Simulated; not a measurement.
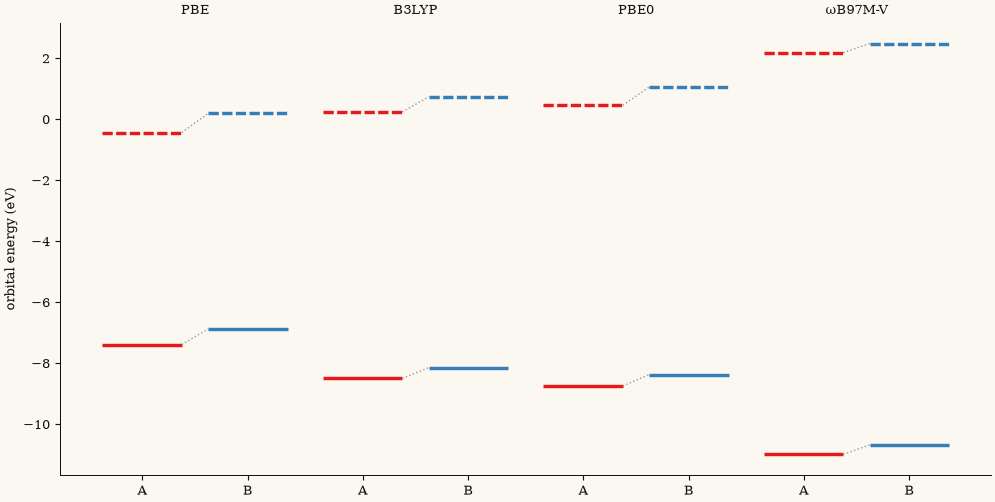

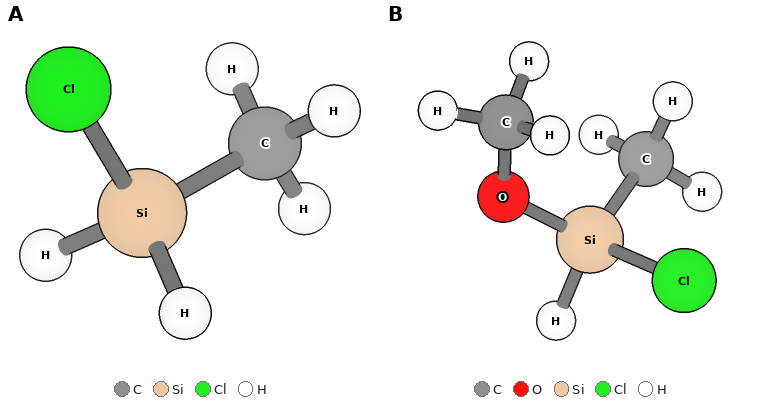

One change: A, CH₅ClSi (SMILES C[SiH2]Cl), becomes B, C₂H₇ClOSi (SMILES CO[Si@@H](C)Cl). H on Si is replaced by CH₃O (bound through O). HOMO (solid) and LUMO (dashed) computed in def2-TZVPP at PBE0-D4/def2-TZVP geometries, both minima by their frequencies, gas phase. Empty levels above zero depend strongly on the basis.

> What does the change do to HOMO and LUMO?

PBE: the HOMO rises by 0.52 eV, the LUMO rises by 0.64 eV, and the separation goes from 6.95 to 7.07 eV. B3LYP: the HOMO rises by 0.35 eV, the LUMO rises by 0.50 eV, and the separation goes from 8.74 to 8.88 eV. PBE0: the HOMO rises by 0.37 eV, the LUMO rises by 0.60 eV, and the separation goes from 9.21 to 9.43 eV. ωB97M-V: the HOMO rises by 0.31 eV, the LUMO rises by 0.30 eV, and the separation goes from 13.17 to 13.16 eV.

> Do the functionals agree on the effect?

They agree on the direction for both levels; the HOMO shift lies between 0.31 and 0.52 eV and the LUMO shift between 0.30 and 0.64 eV, while the separations themselves differ by up to 6.2 eV between functionals.

Note: one conformer of each flexible molecule.
